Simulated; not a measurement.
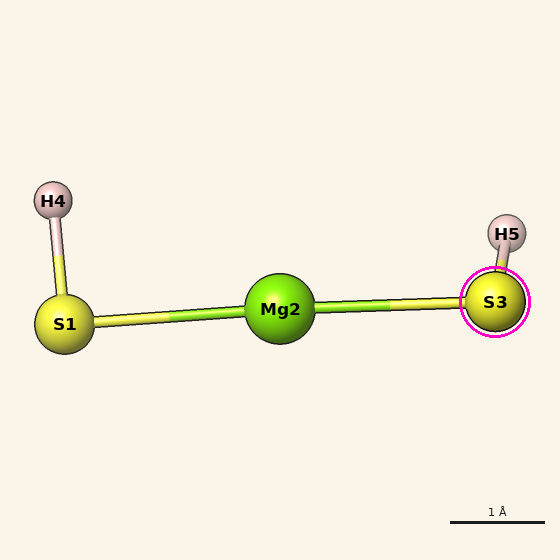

Orthographic view. Distant atoms are faded towards the background colour. Computed geometry: PBE-D4/def2-SVP optimisation. No frequency run is at hand to confirm it as a minimum.

### Which atoms are bonded to the circled atom?

The circled atom is S3; it is bonded to Mg2, H5.

### Which atom is farthest from the viewer?

H5, 0.7 Å behind the mean position.

### What is the shortest path along bonds from the circled atom to H4?

S3–Mg2–S1–H4, 3 bonds; through space the two are 4.91 Å apart.

Timing: the calculation behind this (5 atoms in its input) took 9 s (wall time) on 4 threads of Arm Neoverse V1. The host was shared with other jobs. The program was a development build.
